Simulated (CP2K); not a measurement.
# PM3 run of CH6SSi2 (SMILES [SiH3][SiH2]C=S)

Aim: the energy difference between two shapes of CH6SSi2 at PM3, from 2 runs. 

The results are computed with CP2K 2026.2.

4 further runs of the same task are left out: 1 that didn't finish, 3 set aside as unsound or not needed.

## (1) The molecule

The species is CH6SSi2 (10 atoms), meant as a singlet with charge 0. SMILES: `[SiH3][SiH2]C=S`. Geometry: relaxed at GFN2-xTB. This is one conformer, not always the lowest.

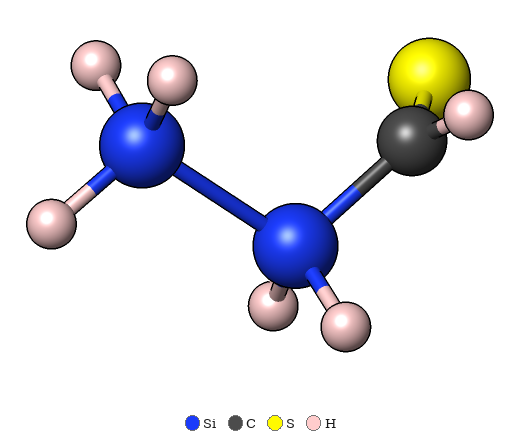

The structure, seen from a chosen angle (silicon blue, carbon dark grey, sulfur yellow, hydrogen pink).

## (2) Energy and forces at PM3

mol.inp

```
&FORCE_EVAL
 METHOD QUICKSTEP
 &DFT
  &QS
   METHOD PM3
   EPS_DEFAULT 1.0E-10
   &SE
    &COULOMB
     CUTOFF [angstrom] 50
     RC_RANGE [angstrom] 0
    &END COULOMB
    &EXCHANGE
     CUTOFF [angstrom] 50
     RC_RANGE [angstrom] 0
    &END EXCHANGE
   &END SE
  &END QS
  ! cluster boundary conditions
  &POISSON
   PERIODIC NONE
   POISSON_SOLVER ANALYTIC
  &END POISSON
  ! SCF settings
  &SCF
   SCF_GUESS ATOMIC
   EPS_SCF 1.0E-06
   MAX_SCF 150
   ADDED_MOS 8
   &DIAGONALIZATION
    ALGORITHM STANDARD
   &END DIAGONALIZATION
   &MIXING
    METHOD DIRECT_P_MIXING
    ALPHA 0.4
   &END MIXING
  &END SCF
  &PRINT
   &MOMENTS
    PERIODIC F
    REFERENCE COM
    MAX_MOMENT 1
   &END MOMENTS
   &MO ON
    ENERGIES T
    OCCUPATION_NUMBERS T
    NDIGITS 6
    &EACH
     QS_SCF 0
    &END EACH
    ADD_LAST NUMERIC
   &END MO
   &HIRSHFELD OFF
   &END HIRSHFELD
  &END PRINT
 &END DFT
 &SUBSYS
  ! box in angstrom
  &CELL
   ABC 15.5 14 14.4
   PERIODIC NONE
  &END CELL
  &COORD
   SCALED T
   Si   0.41606419   0.54098607   0.44170660
   Si   0.49164161   0.45981250   0.55634340
   C    0.60937516   0.49089250   0.54296771
   S    0.67657323   0.42937393   0.48055104
   H    0.44081452   0.51025036   0.34831771
   H    0.42999774   0.64435321   0.44694688
   H    0.32342677   0.52388821   0.45266076
   H    0.48565903   0.35564679   0.55079062
   H    0.46987000   0.48841107   0.65168229
   H    0.63409774   0.55586750   0.57467465
  &END COORD
 &END SUBSYS
 &PRINT
  &FORCES ON
  &END FORCES
 &END PRINT
&END FORCE_EVAL
&GLOBAL
 PROJECT mol
 RUN_TYPE ENERGY_FORCE
 PRINT_LEVEL MEDIUM
&END GLOBAL
```

Launch:

```console
$ OMP_NUM_THREADS=1 cp2k.psmp mol.inp > mol.out
```

Log:

```text
CP2K| version string:                                       CP2K version 2026.2
[...]
 GLOBAL| Method name                                                        CP2K
[...]
 GLOBAL| Run type                                                   ENERGY_FORCE
[...]
                             - Atoms:                                         10
[...]
                             - Spherical basis functions:                     22
[...]
 Number of electrons:                                                         24
[...]
     1 P_Mix/Diag. 0.40E+00    0.0     0.83807527       -15.2898472034 -1.53E+01
[...]
    16 DIIS/Diag.  0.19E-06    0.0     0.00000091       -19.8378030478 -7.49E-12
  *** SCF run converged in    16 steps ***
  Core-core repulsion energy [eV]:                           1079.97947098335271
  Core Hamiltonian energy [eV]:                              -779.26087096027027
  Two-electron integral energy [eV]:                        -1681.06534725283950
  Electronic energy [eV]:                                   -1619.79354458668990
  Total energy [eV]:                                         -539.81407360333731
  Atomic reference energy [eV]:                               541.94648603235487
  Heat of formation [kcal/mol]:                                49.17460271278824
[...]
 SE_DIPOLE| Moment [Debye]          2.09087675      -1.36143130      -1.11464760
 SE_DIPOLE| Derivative [a.u.]       0.00000000       0.00000000       0.00000000
 ENERGY| Total FORCE_EVAL ( QS ) energy [hartree]            -19.837803047760655
 FORCES| Atomic forces [hartree/bohr]
 FORCES|   Atom     x               y               z               |f|
 FORCES|      1 -8.87858229E-03  5.66837520E-03 -7.04344728E-03   1.26716159E-02
 FORCES|      2  3.69921367E-02  3.20635858E-03  8.32955263E-03   3.80536511E-02
 FORCES|      3  1.87778982E-02 -3.02870350E-02 -3.35124951E-02   4.89183123E-02
 FORCES|      4 -3.03316497E-02  2.06838278E-02  2.52176075E-02   4.45393919E-02
 FORCES|      5  3.22545964E-03 -3.74318711E-03 -5.02187457E-03   7.04515890E-03
 FORCES|      6  2.34883518E-03  5.71640143E-03  2.33844616E-03   6.60776834E-03
 FORCES|      7 -6.12676127E-03 -1.80162036E-03  1.46208713E-03   6.55139209E-03
 FORCES|      8 -4.37763630E-03 -7.22973394E-03 -2.47783374E-03   8.80752023E-03
 FORCES|      9 -5.82660275E-03  2.87704844E-03  4.09156397E-03   7.67903660E-03
 FORCES|     10 -5.80309740E-03  4.90956499E-03  6.61639328E-03   1.00775209E-02
 FORCES| Sum     2.77555756E-17 -1.18828558E-16  1.66533454E-16
 FORCES| Total atomic force                                       2.06455781E-16
[...]
```

It took 0.2 s on 1 thread of Arm Neoverse V2, shared host.

## (3) The distorted shape

molecule.inp

```
&GLOBAL
  PROJECT_NAME molecule
  RUN_TYPE ENERGY_FORCE
  PRINT_LEVEL MEDIUM
&END GLOBAL

&FORCE_EVAL
  METHOD QUICKSTEP
  &DFT
    CHARGE 0
    MULTIPLICITY 1
    &QS
      METHOD PM3
      EPS_DEFAULT 1.0E-10
      &SE
        &COULOMB
          CUTOFF [angstrom] 50
          RC_RANGE [angstrom] 0
        &END COULOMB
        &EXCHANGE
          CUTOFF [angstrom] 50
          RC_RANGE [angstrom] 0
        &END EXCHANGE
      &END SE
    &END QS
    &POISSON
      PERIODIC NONE
      POISSON_SOLVER ANALYTIC
    &END POISSON
    &SCF
      SCF_GUESS ATOMIC
      EPS_SCF 1.0E-06
      MAX_SCF 150
      ADDED_MOS 8
      &DIAGONALIZATION
        ALGORITHM STANDARD
      &END DIAGONALIZATION
      &MIXING
        METHOD DIRECT_P_MIXING
        ALPHA 0.4
      &END MIXING
    &END SCF
    &PRINT
      &MOMENTS
        PERIODIC F
        REFERENCE COM
        MAX_MOMENT 1
      &END MOMENTS
      &MO ON
        ENERGIES T
        OCCUPATION_NUMBERS T
        NDIGITS 6
        &EACH
          QS_SCF 0
        &END EACH
        ADD_LAST NUMERIC
      &END MO
      &HIRSHFELD OFF
      &END HIRSHFELD
    &END PRINT
  &END DFT
  &SUBSYS
    &CELL
      ABC [angstrom] 15.4 14.1 14.5
      PERIODIC NONE
    &END CELL
    &COORD
      SCALED T
      Si   0.41349773   0.53543826   0.44491400
      Si   0.48732201   0.46017117   0.55547103
      C    0.61187792   0.48807287   0.53865276
      S    0.67536123   0.43664840   0.48046538
      H    0.43678409   0.50813521   0.34346455
      H    0.42729617   0.64549805   0.45310483
      H    0.32463877   0.52986174   0.45276531
      H    0.48920136   0.35450195   0.55744248
      H    0.46919708   0.48812918   0.65653545
      H    0.63680500   0.55785365   0.58547097
    &END COORD
  &END SUBSYS
  &PRINT
    &FORCES ON
    &END FORCES
  &END PRINT
&END FORCE_EVAL
```

Launch:

```console
$ OMP_NUM_THREADS=1 cp2k.psmp molecule.inp > molecule.out
```

Log:

```text
CP2K| version string:                                       CP2K version 2026.2
[...]
 GLOBAL| Method name                                                        CP2K
[...]
 GLOBAL| Run type                                                   ENERGY_FORCE
[...]
                             - Atoms:                                         10
[...]
                             - Spherical basis functions:                     22
[...]
 Number of electrons:                                                         24
[...]
     1 P_Mix/Diag. 0.40E+00    0.0     0.85309613       -15.3108344977 -1.53E+01
[...]
    21 DIIS/Diag.  0.74E-07    0.0     0.00000065       -19.8141815794 -1.16E-12
  *** SCF run converged in    21 steps ***
  Core-core repulsion energy [eV]:                           1080.55643234668082
  Core Hamiltonian energy [eV]:                              -777.45282440010749
  Two-electron integral energy [eV]:                        -1684.54981741215988
  Electronic energy [eV]:                                   -1619.72773310618732
  Total energy [eV]:                                         -539.17130075950638
  Atomic reference energy [eV]:                               541.94648603235487
  Heat of formation [kcal/mol]:                                63.99729779739641
[...]
 SE_DIPOLE| Moment [Debye]          1.46902773      -0.93539959      -0.89311512
 SE_DIPOLE| Derivative [a.u.]       0.00000000       0.00000000       0.00000000
 ENERGY| Total FORCE_EVAL ( QS ) energy [hartree]            -19.814181579361442
 FORCES| Atomic forces [hartree/bohr]
 FORCES|   Atom     x               y               z               |f|
 FORCES|      1  7.83295528E-03  3.58518870E-02 -3.67677096E-02   5.19478340E-02
 FORCES|      2  5.45508324E-02 -4.47843230E-03  3.11071711E-02   6.29563799E-02
 FORCES|      3 -2.10381444E-02  6.07151584E-02  5.15541212E-02   8.23818026E-02
 FORCES|      4  1.86513317E-02 -1.93577401E-02 -2.04226671E-02   3.37591411E-02
 FORCES|      5 -1.57343027E-03  2.50724990E-03  1.94961758E-02   1.97196059E-02
 FORCES|      6  2.15102517E-03 -2.08236604E-02 -7.24296825E-04   2.09469890E-02
 FORCES|      7 -2.39822315E-02 -6.56582135E-03  3.37607581E-03   2.50929338E-02
 FORCES|      8 -7.04635137E-03 -1.64072143E-03 -3.66526650E-03   8.11031522E-03
 FORCES|      9 -2.37961435E-03 -4.48513911E-06 -1.42738707E-02   1.44708662E-02
 FORCES|     10 -2.71663726E-02 -4.62034346E-02 -2.96797332E-02   6.12670852E-02
 FORCES| Sum     1.80411242E-16 -2.77555756E-16 -2.56739074E-16
 FORCES| Total atomic force                                       4.18927638E-16
[...]
```

It took 0.2 s on 1 thread of Arm Neoverse V2, shared host.

## (4) Summary of results

At PM3:

```
                                                  quantity          value
                                 first shape: total energy   -19.83780 Eh
                                first shape: dipole moment         2.73 D
                                  first shape: HOMO energy       -8.59 eV
                                  first shape: LUMO energy       -1.93 eV
                                first shape: HOMO–LUMO gap        6.66 eV
    first shape: heat of formation at this unrelaxed shape  49.2 kcal/mol
                     first shape: largest force on an atom     2.515 eV/Å
                             distorted shape: total energy   -19.81418 Eh
                            distorted shape: dipole moment         1.96 D
                              distorted shape: HOMO energy       -8.35 eV
                              distorted shape: LUMO energy       -1.87 eV
                            distorted shape: HOMO–LUMO gap        6.48 eV
distorted shape: heat of formation at this unrelaxed shape  64.0 kcal/mol
                 distorted shape: largest force on an atom     4.236 eV/Å
                    energy change with the atoms displaced       0.643 eV
```

What this shows: With the atoms displaced the energy rises by 0.64 eV (14.8 kcal/mol). The first shape isn't relaxed at this level, so the change isn't measured from a minimum. The largest force (first shape) is 2.52 eV/Å: the shape isn't a stationary point for this species at this level.
